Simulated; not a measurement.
**CH3+ (triplet): inputs that go wrong at distance C1–H3 = 3.603 Å**

3 inputs are run for CH3+ (triplet) as typed; the log has to tell whether the result can be used and what must change.

Program: an electronic-structure code, Gaussian basis. Level of theory: the settings change from run to run. These are calculated values, not measurements.

**1. The system**

The geometry derives from a PBE0/def2-TZVP stationary point (not a proven minimum). One bond is set to the value named and the two fragments are kept rigid.

4 atoms, charge 1, spin multiplicity 3.

Atoms are counted from 1 here; the program's logs count them from 0.

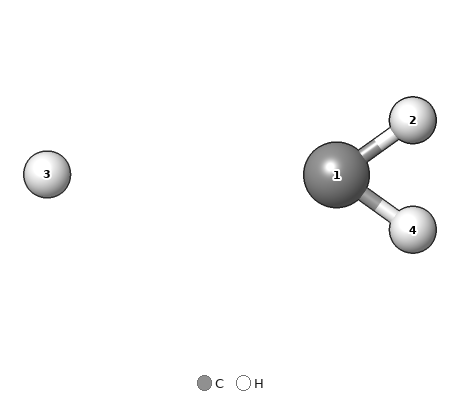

The geometry (carbon grey, hydrogen white); atoms are numbered from 1 in the order of the file.

**2. Attempt 1**

in.yaml

```yaml
crystal:
  periodic: [false, false, false]
  atoms:
    - {symbol: C, position_ang: [0.000000, 0.000000, -0.114167]}
    - {symbol: H, position_ang: [0.000000, 0.683459, -1.064202]}
    - {symbol: H, position_ang: [0.000000, 0.000000, 3.488833]}
    - {symbol: H, position_ang: [0.000000, -0.683459, -1.064202]}
basis:
  gaussian: {orbitals: cc-pVDZ}
total_charge: 1
magnetization: {spin_polarized: true, initial_magnetization: 3}
correlation: {method: mp2, electrons: all}
```

On the command line:

```sh
$ dft run in.yaml --threads 1 --pin off --events-out ev --progress --plain --max-ram 2393MiB
```

Standard output:

```text
Error: a molecule whose nuclei and cores have a total charge of 9 cannot have a net charge of 1 together with 3 unpaired electrons
```

Wall time 0.03 s (1 thread of Intel Xeon Platinum 8488C, shared host).

**Diagnosis.** The run was refused. The number of unpaired electrons doesn't fit the electron count. Cure: make charge and initial_magnetization agree.

**3. Attempt 2**

in.yaml

```yaml
crystal:
  periodic: [false, false, false]
  atoms:
    - {symbol: C, position_ang: [0.000000, 0.000000, -0.114167]}
    - {symbol: H, position_ang: [0.000000, 0.683459, -1.064202]}
    - {symbol: H, position_ang: [0.000000, 0.000000, 3.488833]}
    - {symbol: H, position_ang: [0.000000, -0.683459, -1.064202]}
basis:
  gaussian: {orbitals: cc-pVDZ}
total_charge: 1
magnetization: {spin_polarized: false, initial_magnetization: 2}
hamiltonian: {xc: pbe0}
correlation: {method: sc_nevpt2, electrons: all, active_space: {window: {electrons: 4, orbitals: 4}}}
scf: {lower_state_search: light}
```

The command is unchanged.

Standard output:

```text
Error: invalid value for `correlation.active_space`: it starts from restricted Hartree–Fock orbitals; set hamiltonian.xc: hf without magnetization.spin_polarized
```

It took 0.03 s on 1 thread of Intel Xeon Platinum 8488C, shared host.

**Diagnosis.** The run was refused. An active space is asked on a functional's orbitals. Cure: start from Hartree-Fock.

**4. Attempt 3**

in.yaml

```yaml
crystal:
  periodic: [false, false, false]
  atoms:
    - {symbol: C, position_ang: [0.000000, 0.000000, -0.114167]}
    - {symbol: H, position_ang: [0.000000, 0.683459, -1.064202]}
    - {symbol: H, position_ang: [0.000000, 0.000000, 3.488833]}
    - {symbol: H, position_ang: [0.000000, -0.683459, -1.064202]}
basis:
  gaussian: {orbitals: cc-pVDZ}
total_charge: 1
magnetization: {spin_polarized: false, initial_magnetization: 2}
correlation: {method: sc_nevpt2, electrons: outside_noble_gas}
accuracy: high
output: {forces: true}
```

The command is unchanged.

Standard output:

```text
Error: this correlation method needs an active space: name one as the reference
```

Run time: 0.03 s. Hardware: 1 thread of Intel Xeon Platinum 8488C, shared host.

Diagnosis: The run was refused. This method needs an active space and has none. Fix: add an active_space block.

**5. How the runs ended**

```csv
attempt,level,ended,cause,time
1,MP2 on UHF/cc-pVDZ,refused,the number of unpaired electrons doesn't fit the electron count,0.03 s
2,"NEVPT2(4,4)/cc-pVDZ",refused,an active space is asked on a functional's orbitals,0.03 s
3,'sc_nevpt2'/cc-pVDZ,refused,this method needs an active space and has none,0.03 s
```

3 refused.
